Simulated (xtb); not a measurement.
**CH3Cl2GaO (SMILES C[O][Ga]([Cl])[Cl]): GFN2-xTB**

Aim: the vertical ionisation energy of CH3Cl2GaO at GFN2-xTB, from 2 runs. 

The results are computed with xtb 6.7.1.

17 further runs of the same task are left out: 17 set aside as unsound or not needed.

## 1. Starting point

CH3Cl2GaO: 8 atoms, total charge 0, spin state singlet. As SMILES, `C[O][Ga]([Cl])[Cl]`. The shape comes from GFN2-xTB, which is rough for such elements, and wasn't checked as a minimum.

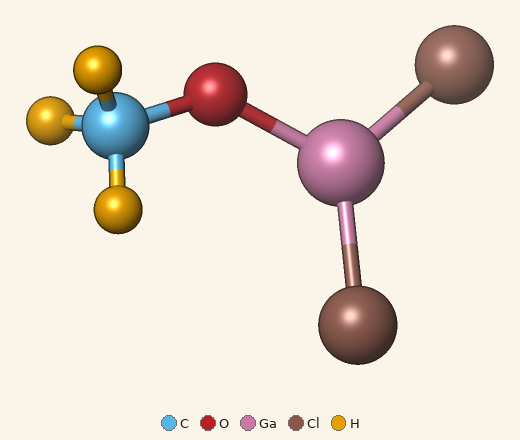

The structure, seen from a chosen angle (carbon blue, oxygen red, gallium pink, chlorine brown, hydrogen amber).

## 2. Energy and gradient at GFN2-xTB

Input file .CHRG:

```
0
```

Input file .UHF:

```
0
```

Input file coord:

```
$coord
     -0.767398881949     -1.085515377769      2.171370906240  c
      0.432426029098      0.887094134683      0.809804336186  o
      0.976818331080      1.427725881677     -2.447025256039  ga
     -0.301505803184     -1.235635221109     -5.081757008037  cl
      2.886386580015      4.777095362225     -3.098810693684  cl
      0.588592996037     -1.873020945684      3.514966180849  h
     -2.375177868781     -0.297612967367      3.200175603009  h
     -1.440160279577     -2.600111969395      0.931275931477  h
$end
```

Started as:

```
$ xtb --gfn 2 --grad -P 1 -- coord | tee run.log
```

What it wrote, shortened:

```text
* xtb version 6.7.1
[...]
          :  # basis functions                  41          :
[...]
          :  # electrons                        30          :
[...]
          :  Hamiltonian                  GFN2-xTB          :
[...]
          :  net charge                          0          :
          :  unpaired electrons                  0          :
[...]
   *** convergence criteria satisfied after 13 iterations ***
[...]
         ::                     SUMMARY                     ::
         :::::::::::::::::::::::::::::::::::::::::::::::::::::
         :: total energy             -18.180507928273 Eh    ::
         :: gradient norm              0.000459279169 Eh/a0 ::
         :: HOMO-LUMO gap              3.665002104481 eV    ::
         ::.................................................::
         :: SCC energy               -18.248955145032 Eh    ::
         :: -> isotropic ES            0.035477230860 Eh    ::
         :: -> anisotropic ES          0.000123717306 Eh    ::
         :: -> anisotropic XC          0.001003413005 Eh    ::
         :: -> dispersion             -0.005428804897 Eh    ::
         :: repulsion energy           0.068447216758 Eh    ::
         :: add. restraining           0.000000000000 Eh    ::
         :: total charge               0.000000000000 e     ::
         :::::::::::::::::::::::::::::::::::::::::::::::::::::
[...]
        15        2.0000           -0.4394201             -11.9572 (HOMO)
        16                         -0.3047337              -8.2922 (LUMO)
[...]
     #   Z          covCN         q      C6AA      α(0)
     1   6 c        3.649     0.044    20.143     6.448
     2   8 o        1.605    -0.297    18.976     5.879
     3  31 ga       2.370     0.062   217.200    33.050
     4  17 cl       0.793    -0.013    99.467    15.257
     5  17 cl       0.793     0.022    98.428    15.177
     6   1 h        0.924     0.060     2.202     2.320
     7   1 h        0.924     0.059     2.209     2.324
     8   1 h        0.924     0.063     2.163     2.300
[...]
     #   Z sym  total        # sym  WBO       # sym  WBO       # sym  WBO
 ---------------------------------------------------------------------------
     1   6 c    3.942 --     7 h    0.975     6 h    0.974     2 o    0.962
                             8 h    0.960
     2   8 o    2.397 --     3 ga   1.175     1 c    0.962     4 cl   0.132
                             5 cl   0.100
     3  31 ga   3.850 --     5 cl   1.322     4 cl   1.265     2 o    1.175
     4  17 cl   1.586 --     3 ga   1.265     5 cl   0.177     2 o    0.132
     5  17 cl   1.624 --     3 ga   1.322     4 cl   0.177     2 o    0.100
     6   1 h    0.996 --     1 c    0.974
     7   1 h    0.997 --     1 c    0.975
     8   1 h    0.996 --     1 c    0.960
 ---------------------------------------------------------------------------
[...]
molecular dipole:
                 x           y           z       tot (Debye)
 q only:       -0.232      -0.398       0.163
   full:       -0.265      -0.453       0.175       1.406
molecular quadrupole (traceless):
[...]
          | TOTAL ENERGY              -18.180507928273 Eh   |
          | GRADIENT NORM               0.000459279169 Eh/α |
          | HOMO-LUMO GAP               3.665002104481 eV   |
           -------------------------------------------------
[...]
```

Standard error:

```text
normal termination of xtb
```

It took 0.025 s on 1 thread of AMD EPYC 9R45 (Zen 5), shared host.

## 3. The doublet cation at the same level

Input file xcontrol:

```
$chrg 1
$spin 1
$end
```

Input file geom.xyz:

```xyz
8
CH3Cl2GaO
C     -0.40609000    -0.57443000     1.14904000
O      0.22883000     0.46943000     0.42853000
Ga     0.51691000     0.75552000    -1.29491000
Cl    -0.15955000    -0.65387000    -2.68915000
Cl     1.52741000     2.52793000    -1.63982000
H      0.31147000    -0.99116000     1.86004000
H     -1.25689000    -0.15749000     1.69346000
H     -0.76210000    -1.37592000     0.49281000
```

Started as:

```
$ xtb geom.xyz --json --grad -I xcontrol --gfn 2 > run.log 2> xtb.err
```

What it wrote, shortened:

```text
* xtb version 6.7.1
[...]
          :  # basis functions                  41          :
[...]
          :  # electrons                        29          :
[...]
          :  Hamiltonian                  GFN2-xTB          :
[...]
          :  net charge                          1          :
          :  unpaired electrons                  1          :
[...]
   *** convergence criteria satisfied after 27 iterations ***
[...]
         ::                     SUMMARY                     ::
         :::::::::::::::::::::::::::::::::::::::::::::::::::::
         :: total energy             -17.639329431941 Eh    ::
         :: gradient norm              0.050292974255 Eh/a0 ::
         :: HOMO-LUMO gap              4.116934296366 eV    ::
         ::.................................................::
         :: SCC energy               -17.707776648701 Eh    ::
         :: -> isotropic ES            0.121690764756 Eh    ::
         :: -> anisotropic ES         -0.009818142255 Eh    ::
         :: -> anisotropic XC         -0.000094600407 Eh    ::
         :: -> dispersion             -0.004826613880 Eh    ::
         :: repulsion energy           0.068447216760 Eh    ::
         :: add. restraining           0.000000000000 Eh    ::
         :: total charge               1.000000000382 e     ::
         :::::::::::::::::::::::::::::::::::::::::::::::::::::
[...]
        15        1.5007           -0.6410747             -17.4445 (HOMO)
        16                         -0.4897802             -13.3276 (LUMO)
[...]
     #   Z          covCN         q      C6AA      α(0)
     1   6 C        3.649     0.017    20.617     6.523
     2   8 O        1.605    -0.161    16.771     5.527
     3  31 Ga       2.370     0.140   215.188    32.897
     4  17 Cl       0.793     0.213    92.916    14.746
     5  17 Cl       0.793     0.256    91.744    14.652
     6   1 H        0.924     0.179     1.214     1.723
     7   1 H        0.924     0.174     1.239     1.741
     8   1 H        0.924     0.183     1.188     1.705
[...]
          | TOTAL ENERGY              -17.639329431941 Eh   |
          | GRADIENT NORM               0.050292974255 Eh/α |
          | HOMO-LUMO GAP               4.116934296366 eV   |
           -------------------------------------------------
[...]
```

Standard error:

```text
normal termination of xtb
```

Run time: 0.029 s. Hardware: 1 thread of AMD EPYC 9R45 (Zen 5), shared host.

## 4. Results

At GFN2-xTB:

```
                                          quantity          value
                   singlet CH3Cl2GaO: total energy   -18.18051 Eh
                  singlet CH3Cl2GaO: dipole moment         1.41 D
                    singlet CH3Cl2GaO: HOMO energy      -11.96 eV
                    singlet CH3Cl2GaO: LUMO energy       -8.29 eV
                  singlet CH3Cl2GaO: HOMO–LUMO gap        3.67 eV
              singlet CH3Cl2GaO: dispersion energy  -14.25 kJ/mol
       singlet CH3Cl2GaO: largest force on an atom     0.015 eV/Å
 singlet CH3Cl2GaO: mean polarisability (D4 model)     82.8 bohr³
                      doublet cation: total energy   -17.63933 Eh
       doublet cation: HOMO energy (partly filled)      -17.44 eV
                       doublet cation: LUMO energy      -13.33 eV
                 doublet cation: dispersion energy  -12.67 kJ/mol
          doublet cation: largest force on an atom     1.884 eV/Å
    doublet cation: mean polarisability (D4 model)     79.5 bohr³
vertical ionisation energy (to the doublet cation)      14.726 eV
```

The vertical ionisation energy comes to 14.73 eV (340 kcal/mol). No empirical shift is applied, and without it xTB methods put this difference several eV too high. Mulliken charges (singlet CH3Cl2GaO) run from -0.30 on O2 to +0.06 on H8.
